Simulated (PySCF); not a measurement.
# doublet CF3: levels of theory compared

We compute a comparison of 6 runs (UB3LYP/STO-3G, UMP2/STO-3G, NEVPT2(3,3)/STO-3G, ROCCSD(T)/STO-3G, UCCSD(T)/STO-3G, FCI/STO-3G) of doublet CF3. Input form: a Python script.

The results are computed with PySCF 2.14.0.

8 further runs of the same task are left out: 8 set aside as unsound or not needed.

## 1. Starting point

CF3 has 4 atoms, charge 0, and is taken as a doublet. SMILES of the parent species: `F[C-](F)F`. The shape is that of a PBE0-D4/def2-TZVPD optimisation. That shape belongs to the parent species and isn't relaxed for this state.

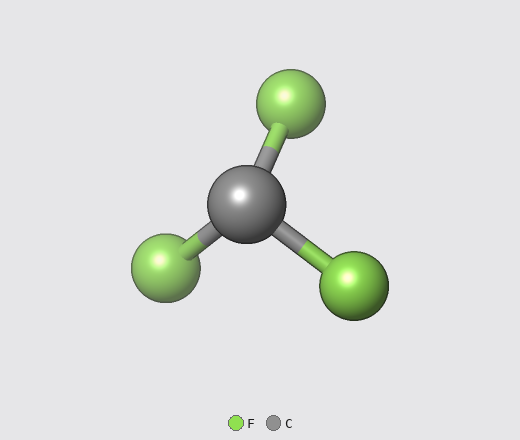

The structure, seen from a chosen angle (fluorine green, carbon grey).

## 2. A single-point energy at UB3LYP/STO-3G (run 1)

Input file job.py:

```python
from pyscf import gto, dft

molecule = gto.Mole()
molecule.atom = '''
F     -2.309434     0.073321     0.627200
C     -0.126045    -0.189917    -0.909903
F      1.266494    -1.954733     0.555013
F      1.169174     2.071329    -0.272499
'''
molecule.charge = 0
molecule.basis = 'sto-3g'
molecule.spin = 1
molecule.max_memory = 1860
molecule.verbose = 4
molecule.unit = 'bohr'
molecule.build()

mf = dft.UKS(molecule, xc='b3lyp')
mf.conv_tol = 1e-10
mf.grids.level = 5
mf.kernel()
if not mf.converged:
    mf = mf.newton().run(mf.mo_coeff, mf.mo_occ)

energy = mf.e_tot
print('E = %.10f Eh' % energy)
```

Started as:

```console
$ OMP_NUM_THREADS=1 python job.py
```

Log:

```text
PySCF version 2.14.0

[INPUT] num. atoms = 4
[INPUT] num. electrons = 33
[INPUT] charge = 0
[INPUT] spin (= nelec alpha-beta = 2S) = 1
[INPUT] symmetry False subgroup None
[INPUT] Mole.unit = bohr
[INPUT] Symbol           X                Y                Z      unit          X                Y                Z       unit  Magmom
[INPUT]  1 F     -1.222099842924   0.038799802282   0.331899946689 AA   -2.309434000000   0.073321000000   0.627200000000 Bohr   0.0
[INPUT]  2 C     -0.066700141550  -0.100499748366  -0.481499931748 AA   -0.126045000000  -0.189917000000  -0.909903000000 Bohr   0.0
[INPUT]  3 F      0.670199762567  -1.034400157033   0.293700231364 AA    1.266494000000  -1.954733000000   0.555013000000 Bohr   0.0
[INPUT]  4 F      0.618700236400   1.096100103118  -0.144200260798 AA    1.169174000000   2.071329000000  -0.272499000000 Bohr   0.0

nuclear repulsion = 119.483226529159
number of shells = 12
number of NR pGTOs = 60
number of NR cGTOs = 20
basis = sto-3g
ecp = {}

[... 34 lines left out ...]
WARN: HOMO -0.215311487937863 >= LUMO -0.215311487937865
[... 42 lines left out ...]
converged SCF energy = -332.714320637064  <S^2> = 0.75294022  2S+1 = 2.0029381
E = -332.7143206371 Eh
```

Wall time 5.1 s (1 thread of Arm Neoverse V2, shared host); peak memory 0.21 GiB.

## 3. The energy at UMP2/STO-3G (run 2)

Input file input.py:

```python
from pyscf import gto, scf, mp

system = gto.Mole()
system.atom = [
    ('F', (-1.222100, 0.038800, 0.331900)),
    ('C', (-0.066700, -0.100500, -0.481500)),
    ('F', (0.670200, -1.034400, 0.293700)),
    ('F', (0.618700, 1.096100, -0.144200)),
]
system.max_memory = 1860
system.spin = 1
system.basis = 'sto-3g'
system.verbose = 3
system.charge = 0
system.build()

hf = scf.UHF(system)
hf.conv_tol = 1e-10
hf.kernel()
if not hf.converged:
    hf = hf.newton().run(hf.mo_coeff, hf.mo_occ)

pt = mp.MP2(hf, frozen=4).run()
etot = pt.e_tot
print('Final energy', etot)
```

Started as:

```console
$ OMP_NUM_THREADS=1 python input.py
```

Log:

```text
converged SCF energy = -331.442741890502  <S^2> = 0.7597837  2S+1 = 2.0097599
E(UMP2) = -331.544556449941  E_corr = -0.101814559439043
E(SCS-UMP2) = -331.549396195499  E_corr = -0.106654304996812
Final energy -331.544556449941
```

Wall time 0.68 s (1 thread of Arm Neoverse V2, shared host); peak memory 0.11 GiB.

## 4. A single-point energy at NEVPT2(3,3)/STO-3G (run 3)

Input file job.py:

```python
import numpy
from pyscf import gto, scf, mp, mcscf, mrpt

mol = gto.Mole()
mol.atom = 'F -1.222100 0.038800 0.331900; C -0.066700 -0.100500 -0.481500; F 0.670200 -1.034400 0.293700; F 0.618700 1.096100 -0.144200'
mol.spin = 1
mol.basis = 'sto-3g'
mol.max_memory = 1860
mol.charge = 0
mol.verbose = 3
mol.build()

mf = mol.ROHF()
mf.conv_tol = 1e-10
mf.kernel()
if not mf.converged:
    mf = mf.newton().run(mf.mo_coeff, mf.mo_occ)

pt = mp.MP2(scf.addons.convert_to_uhf(mf)).run()
noons, natorbs = mcscf.addons.make_natural_orbitals(pt)
print('natural occupations', numpy.round(noons[:40], 4))
cas = mcscf.CASSCF(mf, 3, 3)
cas.fix_spin_(ss=0.75)
cas.natorb = True
cas.kernel(natorbs)
e_pt2 = mrpt.NEVPT(cas).kernel()
energy = cas.e_tot + e_pt2
print('Final energy', energy)
```

Started as:

```console
$ OMP_NUM_THREADS=1 python job.py
```

Log:

```text
converged SCF energy = -331.440680101257
E(UMP2) = -331.542921193184  E_corr = -0.102241091926573
E(SCS-UMP2) = -331.547727906383  E_corr = -0.107047805125935
natural occupations [2.     2.     2.     2.     1.9993 1.9993 1.9993 1.9976 1.9967 1.9967
 1.9958 1.9958 1.9934 1.9867 1.9754 1.9754 1.0109 0.0266 0.0266 0.0244]
CASSCF energy = -331.467414149811
CASCI E = -331.467414149811  E(CI) = -3.29260059334865  S^2 = 0.7500000
Sr    (-1)',   E = -0.00011274642524
Si    (+1)',   E = -0.00461242274559
Sijrs (0)  ,   E = -0.03712024984522
Sijr  (+1) ,   E = -0.02108443438543
Srsi  (-1) ,   E = -0.00386778185457
Srs   (-2) ,   E = -0.00062806247825
Sij   (+2) ,   E = -0.00259296889773
Sir   (0)' ,   E = -0.01115567179201
Nevpt2 Energy = -0.081174338424044
Final energy -331.5485884882348
```

Run time: 1 s. Hardware: 1 thread of Arm Neoverse V2, shared host; peak memory 0.12 GiB.

Runs 4 to 5 aren't shown in full; the table further down has their settings and results.

## 5. The energy at FCI/STO-3G (run 6)

Input file run.py:

```python
from pyscf import gto, mcscf

mol = gto.M(
    atom='''
F     -2.309434     0.073321     0.627200
C     -0.126045    -0.189917    -0.909903
F      1.266494    -1.954733     0.555013
F      1.169174     2.071329    -0.272499
''',
    max_memory=1860,
    charge=0,
    basis='sto-3g',
    unit='bohr',
    verbose=3,
    spin=1,
)

myscf = mol.ROHF()
myscf.conv_tol = 1e-10
myscf.kernel()
if not myscf.converged:
    myscf = myscf.newton().run(myscf.mo_coeff, myscf.mo_occ)

cas = mcscf.CASCI(myscf, myscf.mo_coeff.shape[-1] - 4, (mol.nelec[0] - 4, mol.nelec[1] - 4))  # full CI above the frozen core
cas.fix_spin_(ss=0.75)
cas.kernel()
e_tot = cas.e_tot
print('E = %.10f Eh' % e_tot)
```

Started as:

```console
$ OMP_NUM_THREADS=1 python run.py
```

Log:

```text
converged SCF energy = -331.440680138293
CASCI E = -331.583232147831  E(CI) = -142.702780755246  S^2 = 0.7500000
E = -331.5832321478 Eh
```

Wall time 67 s (1 thread of Arm Neoverse V2, shared host); peak memory 0.34 GiB.

## 6. Overview of the runs

| run | level | integration grid | frozen core orbitals | energy (Eh) | dipole moment (D) of the reference | ⟨S²⟩ | wall time |
| --- | --- | --- | --- | --- | --- | --- | --- |
| 1 | UB3LYP/STO-3G | 5 | – | -332.714321 | 0.15 | 0.753 | 5.1 s |
| 2 | UMP2/STO-3G | – | 4 | -331.544556 | 1.06 | 0.760 | 0.68 s |
| 3 | NEVPT2(3,3)/STO-3G | – | – | -331.548588 | 1.11 | – | 1 s |
| 4 | ROCCSD(T)/STO-3G | – | 4 | -331.580894 | 1.11 | 0.750 | 0.84 s |
| 5 | UCCSD(T)/STO-3G | – | 4 | -331.580844 | 1.06 | 0.760 | 0.76 s |
| 6 | FCI/STO-3G | – | 4 | -331.583232 | 1.11 | – | 67 s |

## 7. Results

```
                                          quantity          value
                               run 6: total energy  -331.58323 Eh
       run 6: dipole moment (Hartree–Fock density)         1.11 D
run 6: correlation energy (4 core orbitals frozen)     -142.6 mEh
```

In words: Against full CI in this basis: UMP2 +38.7 mEh; ROCCSD(T) +2.3 mEh; UCCSD(T) +2.4 mEh. In runs 1, 2, 3, 4, 5, 6 the basis is minimal, so the values are rough. All runs together took 75 s, the longest 67 s.
